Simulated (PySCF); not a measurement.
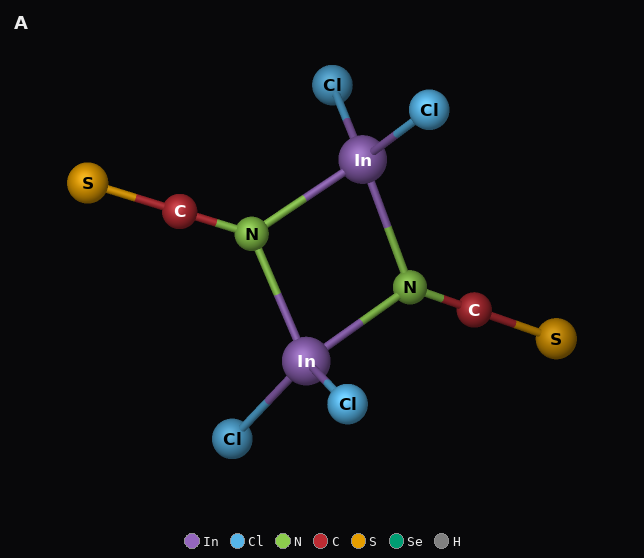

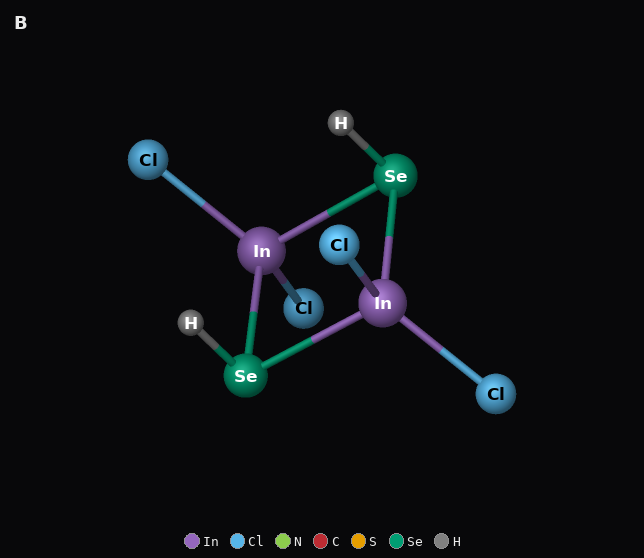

Two related species, optimised with PBE0-D3(BJ)/def2-SVP; properties computed with PySCF 2.14.0. Both: charge 0, singlet.

What are A and B?

A is (Cl2In-mu-NCS)2, B is (Cl2In-mu-SeH)2.

Compare them. With PBE0/def2-SVPD, core potentials on In: dipole moment (D), HOMO–LUMO gap (eV), HOMO energy (Kohn–Sham orbital) (eV), lowest vertical singlet excitation (eV), mean static polarisability (bohr³).

```tsv
quantity	A	B
dipole moment (D)	0.65	1.04
HOMO–LUMO gap (eV)	5.07	6.01
HOMO energy (Kohn–Sham orbital) (eV)	−8.57	−8.83
lowest vertical singlet excitation (eV)	3.83	4.85
mean static polarisability (bohr³)	211.9	184.1
```

Each is one conformer, and no frequency run is at hand to confirm it as a minimum.

Time and hardware: 4 timed runs behind this (inputs of 10 to 12 atoms) took 11 to 21 min of wall time each, on one thread of Arm Neoverse V1. The hosts were shared with other jobs, which can slow a run.
